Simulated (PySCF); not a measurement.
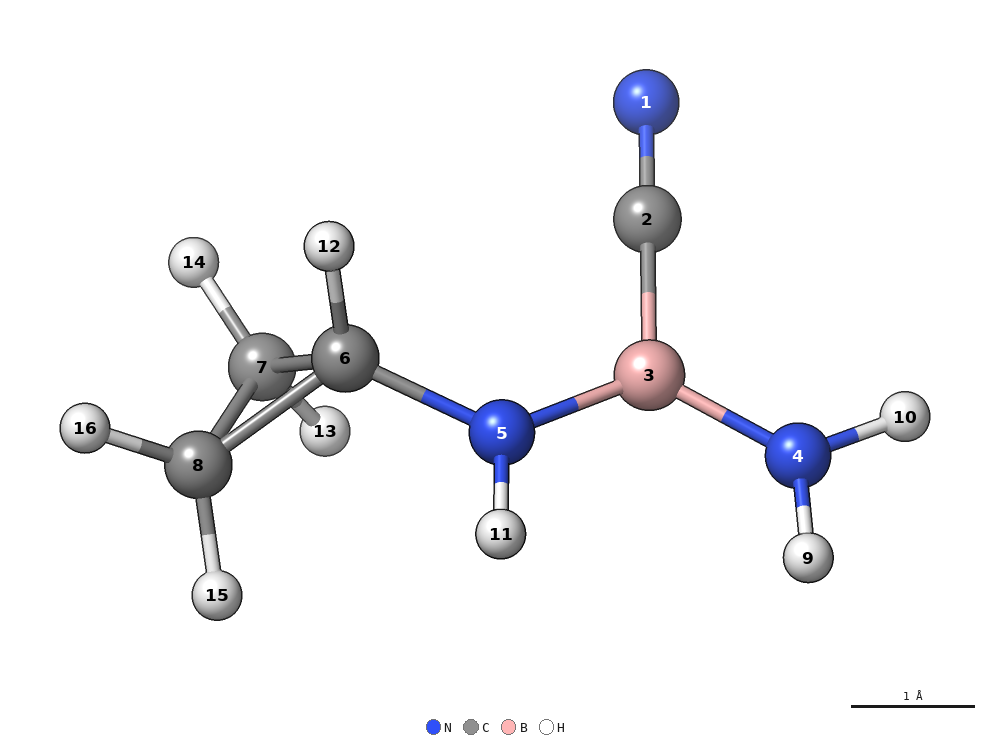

Computed geometry: GFN2-xTB optimisation. No frequency run is at hand to confirm it as a minimum.

Give these bond angles: N1–C2–B3, C2–B3–N4, B3–N4–H9, B3–N4–H10, B3–N5–C6, N4–B3–N5, N5–C6–C8, N5–C6–H12, C6–N5–H11, C6–C7–H13, C6–C7–H14, C6–C8–H15.

| angle | degrees |
| --- | --- |
| N1–C2–B3 | 179.8 |
| C2–B3–N4 | 119.2 |
| B3–N4–H9 | 123.4 |
| B3–N4–H10 | 123.3 |
| B3–N5–C6 | 125.8 |
| N4–B3–N5 | 122.0 |
| N5–C6–C8 | 119.2 |
| N5–C6–H12 | 114.0 |
| C6–N5–H11 | 114.1 |
| C6–C7–H13 | 117.2 |
| C6–C7–H14 | 118.5 |
| C6–C8–H15 | 117.7 |

The TDDFT CAM-B3LYP/def2-SVPD run behind this (16 atoms in its input) took 80 s of wall time on one thread of Arm Neoverse V2, with a peak memory of 1 GiB. The host was shared, so the time is rough.
